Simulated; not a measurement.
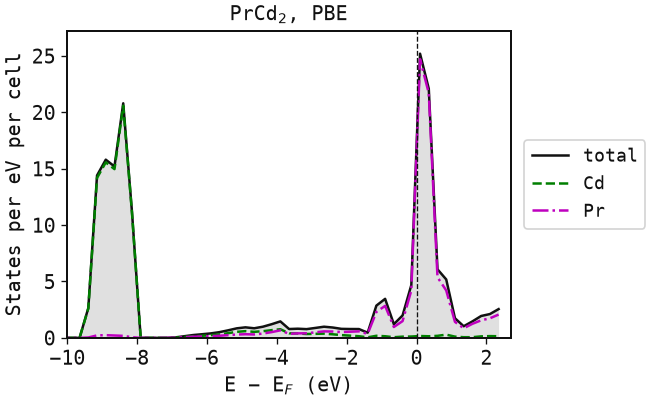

Density of states. Energies are counted from the Fermi level. The partial curves are projected on Löwdin-orthogonalised atomic shells.

System: PrCd2, space group P1 (No. 1), 3 atoms in the cell.

Computed with an electronic-structure code: DFT with PBE, PAW plane waves, no spin polarisation, 4×4×5 k mesh, 420 eV cutoff, Fermi-Dirac smearing of 0.1 eV.

**Metal or insulator, and how many states lie at the Fermi level?**

It is a metal. The density of states at the Fermi level isn't well fixed here: it changes fast, and within 0.3 eV it runs from 3.1 to 25 per eV and cell.

The open f shell carries no moment in this run, so this isn't likely the ground state. This magnetic state lies 202 meV an atom above the lowest one found. The atoms aren't at rest in this cell (largest force 1.0 eV/Å), so the relaxed material can differ. Spin-orbit coupling is left out, which matters for Pr.

Time and hardware: the run behind this (3 atoms in its input) needed 16 s of wall time on one thread (processor not recorded). The program was a development build.
